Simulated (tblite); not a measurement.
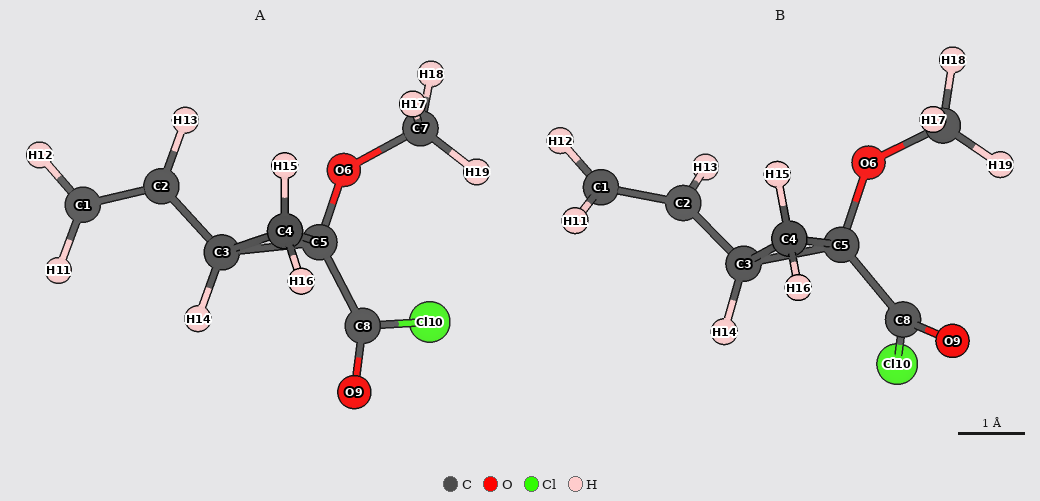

Two geometries of C₇H₉ClO₂, drawn at one scale. One is the start of a relaxation, the other its converged end. The picture is a ball-and-stick view, seen at a tilt.

All numbers below come from GFN2-xTB geometry optimisation, gas phase (tblite). 

Question: Which of the two is the end point?

Answer: Structure A is the relaxed one. H13 moves most after the best rigid fit: 1.54 Å. By element the largest moves are H 1.54 Å, O 1.47 Å, Cl 1.04 Å, C 0.56 Å. Among the contacts that change: C5–O6 1.460 → 1.382 Å, C8–Cl10 1.727 → 1.763 Å, C1–C2 1.355 → 1.323 Å, C8–O9 1.223 → 1.192 Å. Bond angles that change, for instance: C5–C8–O9 119.7° → 126.7°, O9–C8–Cl10 126.9° → 120.3°, C3–C5–C8 118.3° → 113.0°. Among other motions, torsion angles change about C2–C3 by about 70°, C5–C8 by about 70°. After 157 geometry steps the energy has fallen by 14.2 kcal/mol.
